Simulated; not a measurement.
# SrI3: a trial structure relaxed, part 2 of 3

Aim: relax SrI3 from this start, TiAl3 (D0_22) type (I4/mmm, No. 139), and see where it ends.

DFT PBE, scalar-relativistic, plane waves, PAW. Earlier steps stand in the parts before.

## (3) Full relaxation

Contents of input.yaml:

```yaml
crystal:
  lattice:
    - [-2.6203986381, 2.6203986381, 5.8533579968]
    - [2.6203986381, -2.6203986381, 5.8533579968]
    - [2.6203986381, 2.6203986381, -5.8533579968]
  atoms:
    - { symbol: Sr, position: [0.0, 0.0, 0.0] }
    - { symbol: I, position: [0.5, 0.5, 0.0] }
    - { symbol: I, position: [0.25, 0.75, 0.5] }
    - { symbol: I, position: [0.75, 0.25, 0.5] }
basis:
  ecutwfc: 420
kpoints:
  mp_grid: { grid: [12, 12, 12] }
hamiltonian:
  xc: pbe
scf:
  occupations: { method: gaussian, width: 0.1 }
output:
  forces: true
  stress: true
  eigenvalues: true
relax:
  adjacent_minimum: "off"
  f_tol: 0.01
  max_steps: 80
  cell: { stress_tol: 0.05 }
```

Started as:

```console
dft run input.yaml --threads 1 --pin off --max-ram 2560MiB --backend cpu --events-out ev --progress --plain --runs-dir out
```

What it wrote:

```text
Warning: RAYON_NUM_THREADS=1 ignored (pool sized by the plan → 1); use --threads N
Engine: dft, x86_64-unknown-linux-gnu
Pseudopotentials: kind: paw
Pseudopotential: Sr, paw, valence charge 10, recommended cutoff 420 eV (normal), Sr.paw
Pseudopotential: I, paw, valence charge 17, recommended cutoff 420 eV (normal), I.paw
Functional definition: PBE
  parameter kappa = 0.804
  parameter beta = 0.06672455060314922
  exchange = pbe_x(kappa = kappa, mu = beta*pi^2/3)
  correlation = pbe_c(beta = beta)
Crystal: 4 atoms, lattice volume = 160.768 Å³
Basis set: ecut = 420 eV, 3131 PW (Γ), exchange–correlation on 96×96×96 points (8 copies of the dense FFT grid, shifted against one another)
Bands: 37, of which v1, the nominal top of the filled ones, is band 31 counted from 1 (30 counted from 0)
Symmetry: 16 space group operations
Space group: I4/mmm (ITA 139), of the structure as read, at distance tolerance 5.4e-5 Å
k-points: 163 of 1728
Non-local potential: Sr, projectors of the file, l = 0: 3, l = 1: 2, l = 2: 2
Non-local potential: I, projectors of the file, l = 0: 2, l = 1: 2, l = 2: 2, l = 3: 2
PAW form: soft (Blöchl's): semilocal exchange-correlation on the pseudo side does not see the compensation charge
PAW one-centre angular grid: Sr, 110 points (default); XC on 64 Gauss nodes
PAW one-centre angular grid: I, 590 points (default); XC on 64 Gauss nodes
Initial density: superposition of atomic densities (neutral atoms: chi_scale 0, normalization atom), corrected by the library's trained network
Initial wavefunctions: pseudopotential atomic-orbital guess
Functional: x = pbe(κ = 0.804, μ = 0.2195149727645171), c = pbe(β = 0.06672455060314922)
SCF iter   1: F=—  HF=-26086.701863 eV  |F-HF|=—  |Δ(HF+E_count)|=         —  Δρ=3.46e-3  dr2=6.58e-2  ethr=1.77e-3  ⟨swp⟩=12.2  Hψ=31065  notcnv=0
preconditioner: auto → Kerker (q_TF=auto, 2.321 Å⁻¹)  [metal: Δε(μ)=0.013 eV  Ē_g=8.119 eV  σ=0.100 eV  W_gap=0.07  n_scr=32 (ndim 8)  ℏωp=14.0 eV  f_vac=0.009  D(μ)=3.39/eV (n_scr^D=14)]
SCF iter   2: F=—  HF=-26086.692609 eV  |F-HF|=—  |Δ(HF+E_count)|=   9.25e-3  Δρ=2.01e-3  dr2=2.73e-2  ethr=1.08e-4  ⟨swp⟩=1.9  Hψ=8650  notcnv=0  defer=52
SCF iter   3: F=—  HF=-26086.687497 eV  |F-HF|=—  |Δ(HF+E_count)|=   5.11e-3  Δρ=1.24e-3  dr2=3.45e-3  ethr=4.48e-5  ⟨swp⟩=2.0  Hψ=7371  notcnv=0  defer=52
SCF iter   4: F=—  HF=-26086.687458 eV  |F-HF|=—  |Δ(HF+E_count)|=   3.91e-5  Δρ=4.73e-4  dr2=1.74e-3  ethr=5.66e-6  ⟨swp⟩=2.0  Hψ=7503  notcnv=0  defer=52
SCF iter   5: F=—  HF=-26086.687244 eV  |F-HF|=—  |Δ(HF+E_count)|=   2.14e-4  Δρ=2.96e-4  dr2=7.11e-4  ethr=2.85e-6  ⟨swp⟩=1.0  Hψ=5786  notcnv=0  defer=52
SCF iter   6: F=—  HF=-26086.687109 eV  |F-HF|=—  |Δ(HF+E_count)|=   1.35e-4  Δρ=6.28e-5  dr2=2.60e-5  ethr=1.17e-6  ⟨swp⟩=2.0  Hψ=6344  notcnv=0  defer=52
SCF iter   7: F=—  HF=-26086.687159 eV  |F-HF|=—  |Δ(HF+E_count)|=   5.02e-5  Δρ=2.74e-5  dr2=4.37e-6  ethr=4.26e-8  ⟨swp⟩=2.1  Hψ=10800  notcnv=0  defer=65
SCF iter   8: F=—  HF=-26086.687159 eV  |F-HF|=—  |Δ(HF+E_count)|=   1.02e-7  Δρ=7.05e-6  dr2=1.63e-7  ethr=7.16e-9  ⟨swp⟩=2.0  Hψ=7175  notcnv=0  defer=67
SCF iter   9: F=—  HF=-26086.687159 eV  |F-HF|=—  |Δ(HF+E_count)|=   1.19e-7  Δρ=7.05e-6  dr2=2.41e-7  ethr=1.64e-10  ⟨swp⟩=12.0  Hψ=29682  notcnv=0
SCF iter  10: F=-26086.687159 eV  HF=-26086.687159 eV  |F-HF|=1.03e-9  |Δ(HF+E_count)|=   2.72e-8  Δρ=1.15e-6  dr2=4.62e-9  ethr=1.64e-10  ⟨swp⟩=3.0  Hψ=21395  notcnv=0
SCF 1 converged in 10 iterations: F = -26086.687159 eV  dr2 = 4.62e-9
relax step   1: F+E_penalty+E_count = -26086.68715933 eV  Δ(F+E_penalty+E_count) = +0.000e0 eV  max|allowed force component| = 4.337e-19 eV/Å  Δτ_max = 0.0000 Å  P = -1.346 GPa  Ω = 160.768 Å³  (10 SCF iters, dr2 threshold 1.00e-7 eV, accepted)
Crystal: 4 atoms, lattice volume = 154.181 Å³
Basis set: ecut = 420 eV, 3035 PW (Γ), exchange–correlation on 96×96×96 points (8 copies of the dense FFT grid, shifted against one another)
Initial density: handed on by an earlier stage of this run
Initial wavefunctions: those handed on with the density
iter 1 solved again at ethr=3.62e-5 eV; its pass at ethr=3.10e-3 eV (dr2=2.21e-2 eV) is discarded
SCF iter   1: F=—  HF=-26086.781457 eV  |F-HF|=—  |Δ(HF+E_count)|=         —  Δρ=1.95e-3  dr2=2.10e-2  ethr=3.62e-5  ⟨swp⟩=2.2  Hψ=33350  notcnv=0
preconditioner: auto → Kerker (q_TF=auto, 2.338 Å⁻¹)  [metal: Δε(μ)=0.004 eV  Ē_g=8.173 eV  σ=0.100 eV  W_gap=0.02  n_scr=32 (ndim 8)  ℏωp=14.3 eV  f_vac=0.001  D(μ)=2.76/eV (n_scr^D=14)]
SCF iter   2: F=—  HF=-26086.778245 eV  |F-HF|=—  |Δ(HF+E_count)|=   3.21e-3  Δρ=1.37e-3  dr2=1.31e-2  ethr=3.44e-5  ⟨swp⟩=1.0  Hψ=6031  notcnv=0
SCF iter   3: F=—  HF=-26086.773751 eV  |F-HF|=—  |Δ(HF+E_count)|=   4.49e-3  Δρ=4.89e-4  dr2=1.84e-3  ethr=2.15e-5  ⟨swp⟩=2.0  Hψ=7383  notcnv=0
SCF iter   4: F=—  HF=-26086.773281 eV  |F-HF|=—  |Δ(HF+E_count)|=   4.70e-4  Δρ=1.86e-4  dr2=2.30e-4  ethr=3.02e-6  ⟨swp⟩=2.0  Hψ=8323  notcnv=0
SCF iter   5: F=—  HF=-26086.773275 eV  |F-HF|=—  |Δ(HF+E_count)|=   6.61e-6  Δρ=7.15e-5  dr2=1.82e-5  ethr=3.78e-7  ⟨swp⟩=2.0  Hψ=8043  notcnv=0
SCF iter   6: F=—  HF=-26086.773284 eV  |F-HF|=—  |Δ(HF+E_count)|=   9.84e-6  Δρ=3.62e-5  dr2=4.91e-6  ethr=2.98e-8  ⟨swp⟩=2.0  Hψ=8714  notcnv=0
SCF iter   7: F=—  HF=-26086.773286 eV  |F-HF|=—  |Δ(HF+E_count)|=   2.00e-6  Δρ=1.29e-5  dr2=4.97e-7  ethr=8.04e-9  ⟨swp⟩=2.4  Hψ=9145  notcnv=0
SCF iter   8: F=-26086.773287 eV  HF=-26086.773287 eV  |F-HF|=2.33e-9  |Δ(HF+E_count)|=   1.63e-7  Δρ=4.43e-6  dr2=5.81e-8  ethr=6.56e-10  ⟨swp⟩=8.5  Hψ=27961  notcnv=0
the search or the solves at the SCF's close seem to have found levels that the self-consistency loop had missed (the run counts 1). By its estimate they hold under 1e-12 electrons; where the run keeps them, the occupations were computed again with them
SCF 2 converged in 8 iterations: F = -26086.773287 eV  dr2 = 5.81e-8
relax step   2: F+E_penalty+E_count = -26086.77328656 eV  Δ(F+E_penalty+E_count) = -8.613e-2 eV  max|allowed force component| = 1.084e-18 eV/Å  Δτ_max = 0.0000 Å  P = -0.537 GPa  Ω = 154.181 Å³  energy of the carried Pulay correction = +5.508e-4 eV  (8 SCF iters, dr2 threshold 4.00e-7 eV, accepted)
Crystal: 4 atoms, lattice volume = 146.834 Å³
Basis set: ecut = 420 eV, 2873 PW (Γ), exchange–correlation on 96×96×96 points (8 copies of the dense FFT grid, shifted against one another)
iter 1 solved again at ethr=3.46e-5 eV; its pass at ethr=3.10e-3 eV (dr2=2.11e-2 eV) is discarded
SCF iter   1: F=—  HF=-26086.799127 eV  |F-HF|=—  |Δ(HF+E_count)|=         —  Δρ=2.77e-3  dr2=2.26e-2  ethr=3.46e-5  ⟨swp⟩=2.9  Hψ=38798  notcnv=0
preconditioner: auto → Kerker (q_TF=auto, 2.357 Å⁻¹)  [metal: Δε(μ)=0.006 eV  Ē_g=8.346 eV  σ=0.100 eV  W_gap=0.03  n_scr=32 (ndim 8)  ℏωp=14.7 eV  f_vac=0.000  D(μ)=1.95/eV (n_scr^D=10)]
SCF iter   2: F=—  HF=-26086.795399 eV  |F-HF|=—  |Δ(HF+E_count)|=   3.73e-3  Δρ=1.84e-3  dr2=1.12e-2  ethr=3.46e-5  ⟨swp⟩=1.1  Hψ=6050  notcnv=0
SCF iter   3: F=—  HF=-26086.792512 eV  |F-HF|=—  |Δ(HF+E_count)|=   2.89e-3  Δρ=5.21e-4  dr2=6.37e-4  ethr=1.83e-5  ⟨swp⟩=2.0  Hψ=8510  notcnv=0
SCF iter   4: F=—  HF=-26086.792509 eV  |F-HF|=—  |Δ(HF+E_count)|=   2.17e-6  Δρ=1.83e-4  dr2=1.44e-4  ethr=1.04e-6  ⟨swp⟩=2.2  Hψ=7950  notcnv=0
SCF iter   5: F=—  HF=-26086.792547 eV  |F-HF|=—  |Δ(HF+E_count)|=   3.80e-5  Δρ=6.68e-5  dr2=1.79e-5  ethr=2.37e-7  ⟨swp⟩=2.2  Hψ=9452  notcnv=0
SCF iter   6: F=—  HF=-26086.792547 eV  |F-HF|=—  |Δ(HF+E_count)|=   8.47e-7  Δρ=2.40e-5  dr2=4.01e-6  ethr=2.93e-8  ⟨swp⟩=2.0  Hψ=8176  notcnv=0
SCF iter   7: F=—  HF=-26086.792546 eV  |F-HF|=—  |Δ(HF+E_count)|=   5.80e-7  Δρ=1.04e-5  dr2=7.83e-7  ethr=6.58e-9  ⟨swp⟩=2.0  Hψ=7368  notcnv=0
SCF iter   8: F=-26086.792546 eV  HF=-26086.792546 eV  |F-HF|=6.45e-8  |Δ(HF+E_count)|=   1.79e-7  Δρ=4.86e-6  dr2=1.26e-7  ethr=6.56e-10  ⟨swp⟩=8.2  Hψ=26743  notcnv=0
SCF 3 converged in 8 iterations: F = -26086.792546 eV  dr2 = 1.26e-7
relax step   3: F+E_penalty+E_count = -26086.79254570 eV  Δ(F+E_penalty+E_count) = -1.926e-2 eV  max|allowed force component| = 2.385e-18 eV/Å  Δτ_max = 0.0000 Å  P = +1.233 GPa  Ω = 146.834 Å³  energy of the carried Pulay correction = +1.215e-3 eV  (8 SCF iters, dr2 threshold 4.00e-7 eV, accepted)
Crystal: 4 atoms, lattice volume = 151.942 Å³
Basis set: ecut = 420 eV, 3033 PW (Γ), exchange–correlation on 96×96×96 points (8 copies of the dense FFT grid, shifted against one another)
iter 1 solved again at ethr=1.38e-5 eV; its pass at ethr=3.10e-3 eV (dr2=8.42e-3 eV) is discarded
SCF iter   1: F=—  HF=-26086.825215 eV  |F-HF|=—  |Δ(HF+E_count)|=         —  Δρ=1.47e-3  dr2=9.13e-3  ethr=1.38e-5  ⟨swp⟩=3.0  Hψ=37623  notcnv=0
preconditioner: auto → Kerker (q_TF=auto, 2.343 Å⁻¹)  [metal: Δε(μ)=0.004 eV  Ē_g=8.390 eV  σ=0.100 eV  W_gap=0.02  n_scr=32 (ndim 8)  ℏωp=14.4 eV  f_vac=0.001  D(μ)=2.29/eV (n_scr^D=10)]
SCF iter   2: F=—  HF=-26086.823616 eV  |F-HF|=—  |Δ(HF+E_count)|=   1.60e-3  Δρ=1.01e-3  dr2=4.83e-3  ethr=1.38e-5  ⟨swp⟩=1.1  Hψ=6040  notcnv=0
SCF iter   3: F=—  HF=-26086.822037 eV  |F-HF|=—  |Δ(HF+E_count)|=   1.58e-3  Δρ=3.25e-4  dr2=4.19e-4  ethr=7.93e-6  ⟨swp⟩=2.0  Hψ=8288  notcnv=0
SCF iter   4: F=—  HF=-26086.821958 eV  |F-HF|=—  |Δ(HF+E_count)|=   7.83e-5  Δρ=1.29e-4  dr2=8.52e-5  ethr=6.86e-7  ⟨swp⟩=2.5  Hψ=8317  notcnv=0
SCF iter   5: F=—  HF=-26086.821993 eV  |F-HF|=—  |Δ(HF+E_count)|=   3.46e-5  Δρ=5.04e-5  dr2=1.29e-5  ethr=1.40e-7  ⟨swp⟩=2.1  Hψ=8761  notcnv=0
SCF iter   6: F=—  HF=-26086.821992 eV  |F-HF|=—  |Δ(HF+E_count)|=   9.61e-7  Δρ=1.99e-5  dr2=3.06e-6  ethr=2.12e-8  ⟨swp⟩=2.0  Hψ=7887  notcnv=0
SCF iter   7: F=—  HF=-26086.821991 eV  |F-HF|=—  |Δ(HF+E_count)|=   5.41e-7  Δρ=9.23e-6  dr2=4.47e-7  ethr=5.02e-9  ⟨swp⟩=2.0  Hψ=7689  notcnv=0
SCF iter   8: F=-26086.821991 eV  HF=-26086.821991 eV  |F-HF|=1.92e-8  |Δ(HF+E_count)|=   8.45e-8  Δρ=4.15e-6  dr2=6.33e-8  ethr=6.56e-10  ⟨swp⟩=7.6  Hψ=26632  notcnv=0
SCF 4 converged in 8 iterations: F = -26086.821991 eV  dr2 = 6.33e-8
relax step   4: F+E_penalty+E_count = -26086.82199123 eV  Δ(F+E_penalty+E_count) = -2.945e-2 eV  max|allowed force component| = 2.060e-18 eV/Å  Δτ_max = 0.0000 Å  P = +0.014 GPa  Ω = 151.942 Å³  energy of the carried Pulay correction = +7.603e-4 eV  (8 SCF iters, dr2 threshold 4.00e-7 eV, accepted)
Crystal: 4 atoms, lattice volume = 152.469 Å³
Basis set: ecut = 420 eV, 3041 PW (Γ), exchange–correlation on 96×96×96 points (8 copies of the dense FFT grid, shifted against one another)
iter 1 solved again at ethr=1.44e-6 eV; its pass at ethr=3.10e-3 eV (dr2=8.81e-4 eV) is discarded
SCF iter   1: F=—  HF=-26086.824822 eV  |F-HF|=—  |Δ(HF+E_count)|=         —  Δρ=4.71e-4  dr2=9.84e-4  ethr=1.44e-6  ⟨swp⟩=2.9  Hψ=37213  notcnv=0
preconditioner: auto → Kerker (q_TF=auto, 2.342 Å⁻¹)  [metal: Δε(μ)=0.014 eV  Ē_g=8.317 eV  σ=0.100 eV  W_gap=0.08  n_scr=32 (ndim 8)  ℏωp=14.4 eV  f_vac=0.000  D(μ)=2.23/eV (n_scr^D=10)]
SCF iter   2: F=—  HF=-26086.824673 eV  |F-HF|=—  |Δ(HF+E_count)|=   1.49e-4  Δρ=3.15e-4  dr2=5.37e-4  ethr=1.44e-6  ⟨swp⟩=1.0  Hψ=6031  notcnv=0
SCF iter   3: F=—  HF=-26086.824511 eV  |F-HF|=—  |Δ(HF+E_count)|=   1.61e-4  Δρ=9.91e-5  dr2=6.48e-5  ethr=8.81e-7  ⟨swp⟩=2.0  Hψ=7360  notcnv=0
SCF iter   4: F=—  HF=-26086.824551 eV  |F-HF|=—  |Δ(HF+E_count)|=   3.91e-5  Δρ=5.46e-5  dr2=1.92e-5  ethr=1.06e-7  ⟨swp⟩=2.1  Hψ=7457  notcnv=0
SCF iter   5: F=—  HF=-26086.824544 eV  |F-HF|=—  |Δ(HF+E_count)|=   7.04e-6  Δρ=2.13e-5  dr2=2.05e-6  ethr=3.15e-8  ⟨swp⟩=2.2  Hψ=8597  notcnv=0
SCF iter   6: F=-26086.824544 eV  HF=-26086.824544 eV  |F-HF|=6.32e-8  |Δ(HF+E_count)|=   5.73e-8  Δρ=8.05e-6  dr2=2.43e-7  ethr=4.89e-10  ⟨swp⟩=6.5  Hψ=30539  notcnv=0
SCF 5 converged in 6 iterations: F = -26086.824544 eV  dr2 = 2.43e-7
relax step   5: F+E_penalty+E_count = -26086.82454366 eV  Δ(F+E_penalty+E_count) = -2.552e-3 eV  max|allowed force component| = 7.589e-19 eV/Å  Δτ_max = 0.0000 Å  P = +0.021 GPa  Ω = 152.469 Å³  energy of the carried Pulay correction = +7.222e-4 eV  (6 SCF iters, dr2 threshold 2.98e-7 eV, accepted)
Initial wavefunctions: pseudopotential atomic-orbital guess (no wavefunctions were taken with the density)
iter 1 solved again at ethr=3.43e-7 eV; its pass at ethr=3.10e-3 eV (dr2=2.09e-4 eV) is discarded
SCF iter   1: F=—  HF=-26086.814530 eV  |F-HF|=—  |Δ(HF+E_count)|=         —  Δρ=5.45e-4  dr2=1.28e-5  ethr=3.43e-7  ⟨swp⟩=4.1  Hψ=49469  notcnv=0
preconditioner: auto → Kerker (q_TF=auto, 2.342 Å⁻¹)  [metal: Δε(μ)=0.014 eV  Ē_g=8.301 eV  σ=0.100 eV  W_gap=0.08  n_scr=32 (ndim 8)  ℏωp=14.4 eV  f_vac=0.000  D(μ)=2.23/eV (n_scr^D=10)]
SCF iter   2: F=—  HF=-26086.821529 eV  |F-HF|=—  |Δ(HF+E_count)|=   7.00e-3  Δρ=2.76e-4  dr2=2.88e-6  ethr=2.09e-8  ⟨swp⟩=2.2  Hψ=8831  notcnv=0
SCF iter   3: F=—  HF=-26086.823790 eV  |F-HF|=—  |Δ(HF+E_count)|=   2.26e-3  Δρ=2.97e-5  dr2=1.50e-7  ethr=4.73e-9  ⟨swp⟩=2.0  Hψ=8742  notcnv=0
SCF iter   4: F=—  HF=-26086.823816 eV  |F-HF|=—  |Δ(HF+E_count)|=   2.59e-5  Δρ=3.01e-6  dr2=3.54e-8  ethr=2.45e-10  ⟨swp⟩=2.0  Hψ=9725  notcnv=0
SCF iter   5: F=—  HF=-26086.823816 eV  |F-HF|=—  |Δ(HF+E_count)|=   1.92e-8  Δρ=1.31e-6  dr2=7.40e-9  ethr=5.81e-11  ⟨swp⟩=2.0  Hψ=7747  notcnv=0
SCF iter   6: F=—  HF=-26086.823816 eV  |F-HF|=—  |Δ(HF+E_count)|=   2.11e-9  Δρ=3.46e-7  dr2=6.08e-10  ethr=1.21e-11  ⟨swp⟩=2.0  Hψ=8256  notcnv=0
SCF iter   7: F=—  HF=-26086.823816 eV  |F-HF|=—  |Δ(HF+E_count)|=  1.46e-11  Δρ=2.14e-7  dr2=2.28e-10  ethr=1.00e-12  ⟨swp⟩=2.0  Hψ=8212  notcnv=0
SCF iter   8: F=—  HF=-26086.823816 eV  |F-HF|=—  |Δ(HF+E_count)|=  1.46e-11  Δρ=1.08e-7  dr2=6.65e-11  ethr=1.00e-12  ⟨swp⟩=1.0  Hψ=6031  notcnv=0
SCF iter   9: F=-26086.823816 eV  HF=-26086.823816 eV  |F-HF|=3.64e-12  |Δ(HF+E_count)|=  3.64e-12  Δρ=4.23e-8  dr2=1.09e-11  ethr=1.00e-12  ⟨swp⟩=5.8  Hψ=22971  notcnv=0
SCF 6 converged in 9 iterations: F = -26086.823816 eV  dr2 = 1.09e-11
relax step   6: F+E_penalty+E_count = -26086.82381607 eV  Δ(F+E_penalty+E_count) = +7.276e-4 eV  max|allowed force component| = 1.084e-18 eV/Å  Δτ_max = 0.0000 Å  P = +0.019 GPa  Ω = 152.469 Å³  stress off target by 4.63e-2 GPa  SCF on the basis re-selected at this cell (its energy is not comparable with the rows above)  (9 SCF iters)
basis re-selected at this cell: Δ(F+E_penalty+E_count) = +7.276e-4 eV, ΔP = -0.002 GPa vs the last step (what re-selecting the basis moved, of the pressure what is left beyond the Pulay correction that the steps carried, after the strain that the cell walked since its last selection, with what the two solves' SCF thresholds leave and, on support functions, any second-order correction that the steps lacked; it is no measure of the basis error at this ecutwfc). This SCF's stress stands 4.63e-2 GPa from its target on what of the cell is left free (relax.cell.stress_tol is 5.00e-2 GPa) and its largest allowed force component is 1.08e-18 eV/Å (relax.f_tol is 1.00e-2 eV/Å): within both
SCF converged after 9 iterations
Free energy (F): -26086.823816 eV
Harris-Foulkes:  -26086.823816 eV  (|F-HF|=3.64e-12)
Internal energy: -26086.812689 eV  (E = F + TS)
E sigma→0 (E₀):  -26086.818252 eV
Entropy (-TS):   -0.011128 eV (-2.782 meV/atom)
Fermi energy:    7.117757 eV
--- Per-component energies (eV) ---
  E_band       = -1204.074345
  E_kinetic    = 808.677013
  E_local      = -6450.198676  (includes V_loc(G=0)·N_el)
  E_nonlocal   = -72.211749
  E_hartree    = 3171.945120
  E_xc         = -556.819015
  E_vxc        = -546.882150  (∫ρ·V_xc dr)
  E_paw        = -17141.635521  (= ΣΔE_a)
  E_vpaw       = -1287.348930  (= ΣTr[D̂ρ^β])
  E_aug_tail   = -0.000032  (compensation charges beyond the density's cutoff)
  E_ewald      = -5846.569827
  E_smearing   = -0.011128  (= −TS)
  E_closure    = -0.000000  (closes the sum)
  Σ components = -26086.823816   (vs F -26086.823816, Δ=0.00e0)
--- Forces (eV/Å), atoms counted from 1 ---
  atom   1  Sr     0.00000000     0.00000000     0.00000000
  atom   2  I      0.00000000     0.00000000     0.00000000
  atom   3  I     -0.00000000     0.00000000     0.00000000
  atom   4  I     -0.00000000    -0.00000000     0.00000000
  max |Σ_I F_I| component: 1.73e-18 eV/Å
--- Stress (GPa, compression-positive) ---
        0.005583      -0.000000       0.000000
       -0.000000       0.005583       0.000000
        0.000000       0.000000       0.046299
  P = ⅓ Tr σ = 0.0192 GPa (0.192 kbar)
--- Band table (eV; the first three rows and the last of 163) ---
  k-point 0: bands = ["-37.6475", "-37.6445", "-37.6406", "-37.6344", "-37.5917", "-37.5910", "-37.5910", "-37.5892", "-37.5892", "-37.5875", "-37.5737", "-37.5691", "-37.5025", "-37.5025", "-37.4763", "-29.3638", "-11.2908", "-11.2873", "-11.2873", "-6.0253", "-5.0329", "-4.2988", "3.0997", "3.7349", "3.7349", "4.6458", "4.6458", "5.2924", "6.4722", "7.1368", "7.1368", "8.6638", "9.8246", "10.0687", "10.4172", "11.0697", "11.0697"]
  k-point 1: bands = ["-37.6470", "-37.6443", "-37.6407", "-37.6348", "-37.5917", "-37.5910", "-37.5909", "-37.5893", "-37.5892", "-37.5875", "-37.5735", "-37.5693", "-37.5025", "-37.5025", "-37.4763", "-29.3637", "-11.2905", "-11.2899", "-11.2886", "-5.9789", "-5.0231", "-4.3587", "3.1231", "3.6828", "3.9386", "4.4242", "4.4728", "5.4958", "6.4828", "6.6571", "7.1736", "8.9491", "9.8887", "10.2648", "10.5479", "10.9929", "11.0242"]
  k-point 2: bands = ["-37.6459", "-37.6439", "-37.6411", "-37.6361", "-37.5917", "-37.5910", "-37.5905", "-37.5897", "-37.5892", "-37.5874", "-37.5731", "-37.5697", "-37.5025", "-37.5025", "-37.4762", "-29.3635", "-11.2959", "-11.2922", "-11.2898", "-5.8480", "-5.0030", "-4.5132", "3.1345", "3.6256", "4.0728", "4.1515", "4.5154", "5.6555", "5.7786", "6.4643", "7.2741", "9.4452", "10.1213", "10.5637", "10.7951", "11.0372", "11.0470"]
  k-point 162: bands = ["-37.6475", "-37.6444", "-37.6406", "-37.6344", "-37.5917", "-37.5910", "-37.5910", "-37.5892", "-37.5892", "-37.5875", "-37.5737", "-37.5691", "-37.5025", "-37.5025", "-37.4763", "-29.3638", "-11.2949", "-11.2875", "-11.2875", "-5.8033", "-5.3069", "-4.3045", "3.5380", "3.5380", "3.8771", "5.0801", "5.0801", "5.0975", "5.6670", "7.0576", "7.0576", "8.7243", "9.6725", "10.0875", "10.0875", "10.0891", "10.1343"]
--- Relaxed structure (5 steps of the walk, 5 accepted, 1 SCFs on fresh bases) ---
  F+E_penalty+E_count = -26086.82381607 eV   max|allowed force component| = 1.084e-18 eV/Å   (the final SCF, on the basis selected at the relaxed cell)
  cell:  # Å, volume = 152.4686 Å³
    - [-2.4868776310417813, 2.4868776310417813, 6.163277100063916]
    - [2.4868776310417813, -2.4868776310417813, 6.163277100063916]
    - [2.4868776310417813, 2.4868776310417813, -6.163277100063916]
  atoms:
    - { symbol: Sr, position: [-1.5376540542709647e-35, -1.221777313900276e-34, -1.1082059050286216e-34] }
    - { symbol: I, position: [0.5, 0.5, -8.207609516846567e-35] }
    - { symbol: I, position: [0.25, 0.75, 0.5] }
    - { symbol: I, position: [0.75, 0.25, 0.5] }
```

Wall time 2.8 min (1 thread of Intel Xeon 6975P-C (Granite Rapids), shared host); peak memory 0.95 GiB.

Step by step:

```
step  energy from step 1 (eV/cell)  largest force component (eV/Å)  pressure (GPa)  volume (Å³)
   1                        0.0000                          0.0000           -1.35       160.77
   2                       -0.0861                          0.0000           -0.54       154.18
   3                       -0.1054                          0.0000            1.23       146.83
   4                       -0.1348                          0.0000            0.01       151.94
   5                       -0.1374                          0.0000            0.02       152.47
   6                       -0.1367                          0.0000            0.02       152.47
```

Step 1 is the start. Step 6 repeats the geometry before it on a plane-wave basis chosen anew for that cell, so its energy need not be comparable with the rows above.

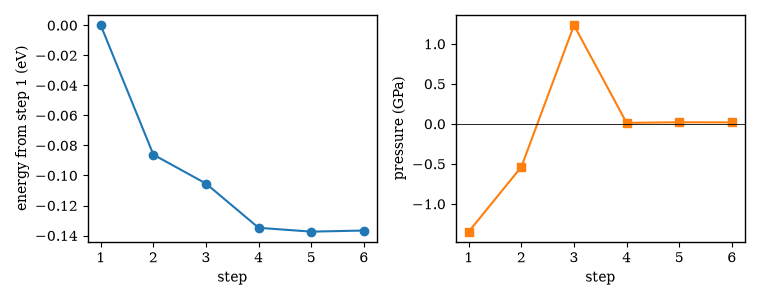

Energy and pressure along the relaxation.

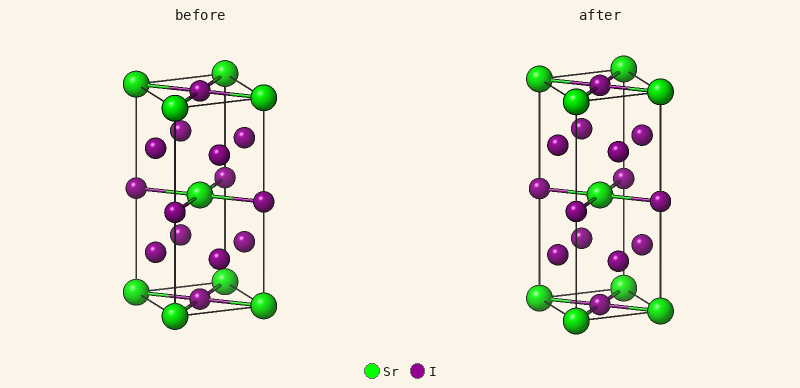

Before and after, at one scale.

Lengths and angles in the start's conventional setting:

|  | before | after | change |
| --- | --- | --- | --- |
| a (Å) | 5.241 | 4.974 | -5.1 % |
| b (Å) | 5.241 | 4.974 | -5.1 % |
| c (Å) | 11.707 | 12.327 | +5.3 % |
| volume (Å³/atom) | 40.19 | 38.12 | -5.2 % |
| shortest distance (Å) | 3.706 | 3.517 | -5.1 % |
| space group (0.01 Å) | I4/mmm | I4/mmm | same |

The run keeps the 16 symmetry operations of the start, so it could not have lowered the symmetry.

(Continued in part 3 of 3.)
